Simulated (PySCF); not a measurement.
**What a change does: NMR shielding calculation on C₅H₇FO₂**

System: C₅H₇FO₂, SMILES C=C(F)C(=O)OCC.
Method of the first run: GIAO PBE0/def2-SVP NMR shielding, non-relativistic, gas phase (PySCF 2.14.0).

The geometry comes from this level: PBE0-D3(BJ)/def2-SVP. Text and figures count atoms from 1; the logs count them from 0 in places.

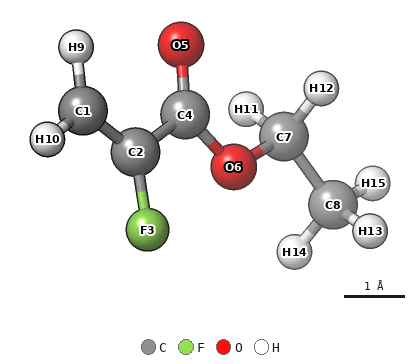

The structure (ball-and-stick view, seen at an oblique angle; atoms are numbered from 1 in the order of the input). Bond lengths as drawn: C–C 1.33 to 1.51 Å, C–F 1.33 Å, C–H 1.09 to 1.10 Å and C–O 1.20 to 1.43 Å.

**Input, the first run**
```
{"job": {"kind": "nmr", "xc": "PBE0", "basis": "def2-SVP", "pop": true}, "charge": 0, "multiplicity": 1}
C      3.267084     0.197767     0.195091
C      2.014522     0.462568    -0.167279
F      1.717165     1.372157    -1.086857
C      0.844340    -0.243268     0.436550
O      0.947390    -1.097328     1.279208
O     -0.305269     0.190268    -0.065708
C     -1.485877    -0.424706     0.451470
C     -2.671178     0.177982    -0.254267
H      3.438267    -0.562104     0.957063
H      4.106548     0.725916    -0.258796
H     -1.416070    -1.513305     0.295749
H     -1.521489    -0.261935     1.540799
H     -2.717715     1.263781    -0.086184
H     -2.614539    -0.000235    -1.337965
H     -3.601248    -0.271377     0.122847
```

The first line tells a small driver script what to run in PySCF; the rest is the geometry in Å.

Hardware: 1 CPU thread, shared host.

**Output (the first run)**
```
coarse grid: 13032 points
cycle   1  E = -443.9464553021  dE =  1.206e+00  |g| = 9.772e-01  |ddm| = 4.076e+00
cycle   2  E = -443.5209215831  dE =  4.255e-01  |g| = 1.786e+00  |ddm| = 2.425e+00
cycle   3  E = -444.1125881824  dE = -5.917e-01  |g| = 2.953e-01  |ddm| = 1.772e+00
cycle   4  E = -444.1282650980  dE = -1.568e-02  |g| = 1.013e-01  |ddm| = 3.290e-01
cycle   5  E = -444.1300517916  dE = -1.787e-03  |g| = 2.194e-02  |ddm| = 8.209e-02
cycle   6  E = -444.1301628465  dE = -1.111e-04  |g| = 4.817e-03  |ddm| = 2.313e-02
cycle   7  E = -444.1301676571  dE = -4.811e-06  |g| = 1.227e-03  |ddm| = 4.425e-03
final grid: 127664 points
cycle   8  E = -444.2035639087  dE = -1.707e-05  |g| = 1.211e-02  |ddm| = 2.877e-02
cycle   9  E = -444.2035240207  dE =  3.989e-05  |g| = 1.889e-02  |ddm| = 2.569e-02
cycle  10  E = -444.2035927424  dE = -6.872e-05  |g| = 2.490e-03  |ddm| = 1.651e-02
cycle  11  E = -444.2035939227  dE = -1.180e-06  |g| = 4.144e-04  |ddm| = 2.094e-03
cycle  12  E = -444.2035939551  dE = -3.238e-08  |g| = 1.216e-04  |ddm| = 4.601e-04
cycle  13  E = -444.2035939581  dE = -3.055e-09  |g| = 2.975e-05  |ddm| = 1.287e-04
cycle  14  E = -444.2035939583  dE = -1.836e-10  |g| = 1.193e-05  |ddm| = 3.645e-05
converged SCF energy = -444.2035939583

GIAO shielding tensors (ppm)
atom      isotropic    diamagn.    paramagn.     s11        s22        s33       span
  0 C       90.353     255.060    -164.708     -9.603    100.219    180.442    190.045
  1 C       38.238     251.780    -213.542    -57.718     82.984     89.447    147.165
  2 F      312.800     474.338    -161.538    224.068    297.918    416.413    192.345
  3 C       37.313     258.167    -220.855    -49.322     73.400     87.860    137.183
  4 O      -47.023     397.968    -444.991   -297.398   -179.954    336.283    633.681
  5 O      147.834     402.159    -254.325    -21.765    227.712    237.554    259.320
  6 C      134.720     243.310    -108.590    114.308    119.065    170.786     56.479
  7 C      180.361     245.131     -64.769    168.940    179.922    192.221     23.281
  8 H       25.497      31.746      -6.249     23.555     23.632     29.303      5.748
  9 H       26.240      27.514      -1.273     23.559     25.169     29.992      6.433
 10 H       27.567      31.354      -3.787     22.943     27.998     31.759      8.816
 11 H       27.609      30.984      -3.375     22.989     27.938     31.901      8.912
 12 H       30.042      29.555       0.486     26.286     28.158     35.680      9.394
 13 H       30.053      29.839       0.214     26.304     28.158     35.698      9.394
 14 H       30.354      26.479       3.875     26.270     27.746     37.047     10.777
```

The input of the second run differs as follows (lines with − go, lines with + come):
```diff
-"basis": "def2-SVP"
+"basis": "pcSseg-0"
```

How does the second run compare with the first run?

The total energy of the second run is 446.5 kcal/mol higher, which measures the change of settings and not a stability. The HOMO goes from −7.86 to −8.07 eV. The LUMO goes from −1.26 to −1.44 eV. The dipole moment goes from 0.88 to 0.83 D. Of all shieldings, the largest change is that of O5, by −74.5 ppm. The number of SCF iterations is the same. The basis functions go from 147 to 86.

**Output (the second run)**
```
coarse grid: 13032 points
cycle   1  E = -443.4010306200  dE =  1.268e+00  |g| = 9.300e-01  |ddm| = 3.953e+00
cycle   2  E = -442.9570593547  dE =  4.440e-01  |g| = 1.804e+00  |ddm| = 2.905e+00
cycle   3  E = -443.5596413440  dE = -6.026e-01  |g| = 3.117e-01  |ddm| = 2.080e+00
cycle   4  E = -443.5772019808  dE = -1.756e-02  |g| = 7.667e-02  |ddm| = 3.414e-01
cycle   5  E = -443.5781632463  dE = -9.613e-04  |g| = 1.763e-02  |ddm| = 6.718e-02
cycle   6  E = -443.5782340125  dE = -7.077e-05  |g| = 4.274e-03  |ddm| = 1.990e-02
cycle   7  E = -443.5782378553  dE = -3.843e-06  |g| = 9.969e-04  |ddm| = 5.061e-03
final grid: 127664 points
cycle   8  E = -443.4921091322  dE = -2.166e-05  |g| = 6.313e-03  |ddm| = 2.119e-02
cycle   9  E = -443.4921020732  dE =  7.059e-06  |g| = 8.833e-03  |ddm| = 1.439e-02
cycle  10  E = -443.4921167726  dE = -1.470e-05  |g| = 1.810e-03  |ddm| = 9.322e-03
cycle  11  E = -443.4921173603  dE = -5.877e-07  |g| = 2.932e-04  |ddm| = 1.731e-03
cycle  12  E = -443.4921173750  dE = -1.478e-08  |g| = 8.511e-05  |ddm| = 3.279e-04
cycle  13  E = -443.4921173764  dE = -1.342e-09  |g| = 3.333e-05  |ddm| = 1.108e-04
cycle  14  E = -443.4921173766  dE = -2.467e-10  |g| = 7.788e-06  |ddm| = 3.587e-05
converged SCF energy = -443.4921173766

GIAO shielding tensors (ppm)
atom      isotropic    diamagn.    paramagn.     s11        s22        s33       span
  0 C       75.062     255.121    -180.059    -36.294     86.229    175.251    211.545
  1 C       19.080     255.506    -236.426    -87.199     69.106     75.333    162.532
  2 F      289.807     473.902    -184.096    177.777    266.130    425.512    247.735
  3 C       15.928     246.574    -230.646    -88.334     58.803     77.315    165.649
  4 O     -121.528     402.391    -523.920   -416.997   -277.392    329.804    746.801
  5 O      127.726     408.229    -280.504    -70.403    217.988    235.591    305.994
  6 C      129.196     243.052    -113.856    106.776    109.206    171.606     64.830
  7 C      177.184     245.015     -67.831    162.574    177.140    191.838     29.264
  8 H       26.405      28.802      -2.397     24.652     24.713     29.850      5.198
  9 H       27.184      26.691       0.494     24.142     26.209     31.202      7.060
 10 H       28.624      30.138      -1.514     23.595     28.967     33.310      9.715
 11 H       28.668      30.184      -1.516     23.657     28.909     33.439      9.782
 12 H       31.030      28.166       2.864     27.032     29.313     36.744      9.711
 13 H       31.045      28.153       2.892     27.059     29.315     36.761      9.703
 14 H       31.649      28.376       3.273     27.276     29.109     38.560     11.284
```

**The two runs side by side**

| quantity | the first run | the second run |
| --- | --- | --- |
| outcome | converged | converged |
| total energy (hartree) | −444.203594 | −443.492117 |
| HOMO (eV) | −7.86 | −8.07 |
| LUMO (eV) | −1.26 | −1.44 |
| dipole moment (D) | 0.88 | 0.83 |
| shielding of C1 (ppm) | 90.4 | 75.1 |
| shielding of C2 (ppm) | 38.2 | 19.1 |
| shielding of F3 (ppm) | 312.8 | 289.8 |
| shielding of C4 (ppm) | 37.3 | 15.9 |
| shielding of O5 (ppm) | −47.0 | −121.5 |
| shielding of O6 (ppm) | 147.8 | 127.7 |
| shielding of C7 (ppm) | 134.7 | 129.2 |
| SCF iterations | 14 | 14 |
| basis functions | 147 | 86 |
| wall time (shared host) | 15 s | 7.6 s |
